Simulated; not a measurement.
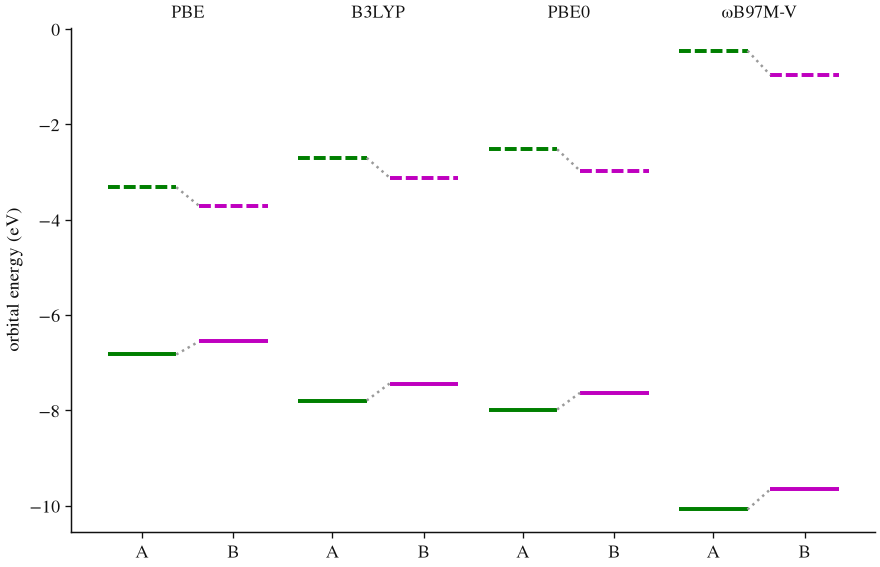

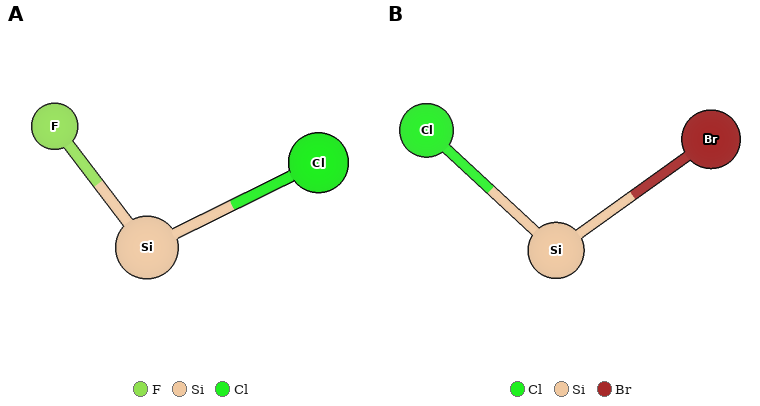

One change: A, SiClF (SMILES F[Si]Cl), becomes B, SiBrCl (SMILES Cl[Si]Br). F on Si is replaced by Br. HOMO (solid) and LUMO (dashed) computed in def2-TZVPP at PBE0-D4/def2-TZVP geometries, both minima by their frequencies, gas phase.

Q: What does the change do to HOMO and LUMO?

A: PBE: the HOMO rises by 0.27 eV, the LUMO falls by 0.39 eV, and the separation goes from 3.51 to 2.84 eV. B3LYP: the HOMO rises by 0.36 eV, the LUMO falls by 0.41 eV, and the separation goes from 5.09 to 4.32 eV. PBE0: the HOMO rises by 0.35 eV, the LUMO falls by 0.45 eV, and the separation goes from 5.46 to 4.66 eV. ωB97M-V: the HOMO rises by 0.42 eV, the LUMO falls by 0.51 eV, and the separation goes from 9.62 to 8.69 eV.

Q: Do the functionals agree on the effect?

A: They agree on the direction for both levels; the HOMO shift lies between 0.27 and 0.42 eV and the LUMO shift between −0.51 and −0.39 eV, while the separations themselves differ by up to 6.1 eV between functionals.
